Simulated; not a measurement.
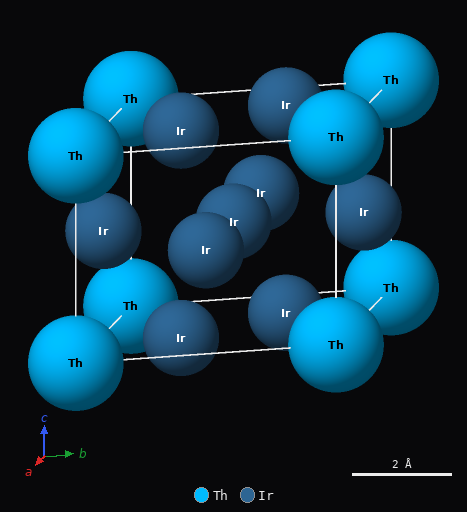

This is the input geometry for a relaxation of crystalline ThIr$_{5}$ (built on the CaCu5 type) (coarse preliminary run). The picture is a spheres-only view of the cell of the calculation, seen slightly off an axis.

Level of theory: DFT PBEsol, scalar-relativistic, plane waves, PAW.

Input
```yaml
crystal:
  lattice:
    - [5.5517555892, 1.0e-10, 0.0]
    - [-2.7758777947, 4.8079613758, 0.0]
    - [0.0, 0.0, 4.2965760648]
  atoms:
    - { symbol: Th, position: [0.0, 0.0, 0.0] }
    - { symbol: Ir, position: [0.3333333333, 0.6666666667, 0.0] }
    - { symbol: Ir, position: [0.6666666667, 0.3333333333, 0.0] }
    - { symbol: Ir, position: [0.5, 0.0, 0.5] }
    - { symbol: Ir, position: [0.5, 0.5, 0.5] }
    - { symbol: Ir, position: [0.0, 0.5, 0.5] }
basis:
  ecutwfc: 420
  ecutrho_ratio: 4
kpoints:
  mp_grid: { grid: [4, 4, 4] }
hamiltonian:
  xc: pbesol
scf:
  occupations: { method: gaussian, width: 0.05 }
output:
  forces: true
  stress: true
  eigenvalues: true
relax:
  f_tol: 0.04
  max_steps: 40
  cell: { stress_tol: 0.4, fix: [volume] }
```

Run as
```bash
dft run input.yaml --threads 4 --pin off --max-ram 8192MiB --backend cpu --events-out ev --progress --plain --runs-dir out
```

> Where does the relaxation end?

No atom moves by more than 0.005 Å relative to the cell. The drawn cell changes at constant volume: a = b 5.552 → 5.467 Å (−1.5 %), c 4.297 → 4.431 Å (+3.1 %). Among the contacts that change: Th1–Ir2 3.205 → 3.156 Å, Ir4–Ir5 2.776 → 2.733 Å, Ir2–Ir4 2.680 → 2.720 Å, Th1–Ir4 3.510 → 3.519 Å. The space group stays P6/mmm (No. 191). After 2 accepted moves (3 points after the start) the energy has fallen by 0.127 eV per cell of the calculation. All forces vanish by symmetry, so only the cell relaxes. The pressure goes from −20.03 to −21.13 GPa. The SCF was repeated once at an unchanged geometry on a basis and grid sized afresh for the cell, which shifted the energy by less than 0.05 meV per cell of the calculation at most.

The structure at the end:

```xyz
6
Lattice="5.4667 0.0000 0.0000 -2.7333 4.7343 0.0000 0.0000 0.0000 4.4314" Properties=species:S:1:pos:R:3 pbc="T T T"
Th    2.7333    4.7343    4.4314
Ir    0.0000    3.1562    4.4314
Ir    2.7333    1.5781    4.4314
Ir    0.0000    4.7343    2.2157
Ir    1.3667    2.3671    2.2157
Ir    4.1000    2.3671    2.2157
```

After the run, drawn alike:

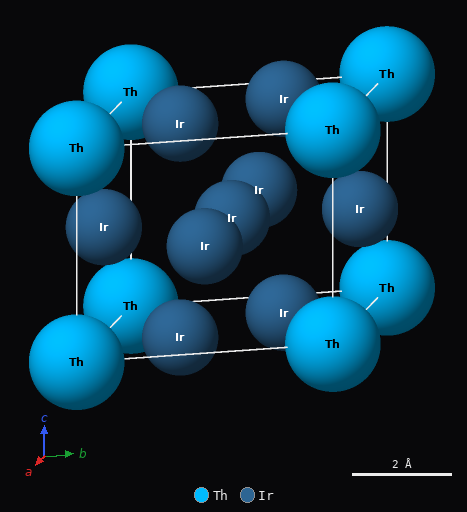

A run of the PBEsol fixed-volume relaxation behind this (6 atoms in its input) took 4.9 s of wall time on 4 threads of Arm Neoverse V2, with a peak memory of 0.5 GiB. The host was shared, so the time is rough. The program was a development build.
